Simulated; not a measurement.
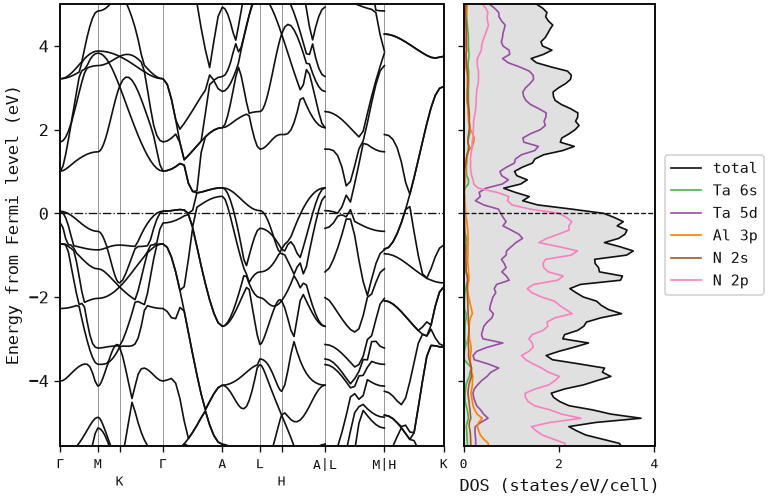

Band structure and density of states. Energies are counted from the Fermi level. The partial curves are projected on Löwdin-orthogonalised atomic shells.

System: TaAl₂N₃, space group P6/mmm, 6 atoms in the cell.

```cif
data_structure
_symmetry_space_group_name_H-M 'P 1'
_symmetry_Int_Tables_number 1
_cell_length_a 5.0075
_cell_length_b 5.0075
_cell_length_c 2.7431
_cell_angle_alpha 90.000
_cell_angle_beta 90.000
_cell_angle_gamma 120.000
_cell_volume 59.57
loop_
_atom_site_label
_atom_site_type_symbol
_atom_site_fract_x
_atom_site_fract_y
_atom_site_fract_z
_atom_site_occupancy
Ta1 Ta 0.00000 0.00000 0.00000 1
Al1 Al 0.33333 0.66667 0.50000 1
Al2 Al 0.66667 0.33333 0.50000 1
N1 N 0.50000 0.00000 0.00000 1
N2 N 0.50000 0.50000 0.00000 1
N3 N 0.00000 0.50000 0.00000 1
```

Method: DFT PBE, scalar-relativistic, plane waves, PAW, no spin polarisation, 12×12×14 k mesh, 420 eV cutoff.

### Does this material conduct, going by its bands?

A metal: bands cross the Fermi level along this path.

### Which states dominate at the Fermi level?

By projected weight, the states within 0.3 eV of the Fermi level are N 2p (70 %) and Ta 5d (30 %).

### What is the density of states at the Fermi level?

The density of states at the Fermi level isn't well fixed here: it changes fast, and within 0.3 eV it runs from 1.2 to 3.3 per eV and cell.

The structure is an invented one, so it need not be a known or stable phase. Spin-orbit coupling is left out, which matters for Ta.

Cost: the PBE single point behind this (6 atoms in its input) needed 74 s of wall time on one thread of Arm Neoverse V2, with a peak memory of 0.54 GiB. The command was `dft run input.yaml --threads 1 --pin off --max-ram 2560MiB --backend cpu --events-out ev --progress --plain --runs-dir out`. The host was shared, so the time is rough. The program was a development build.
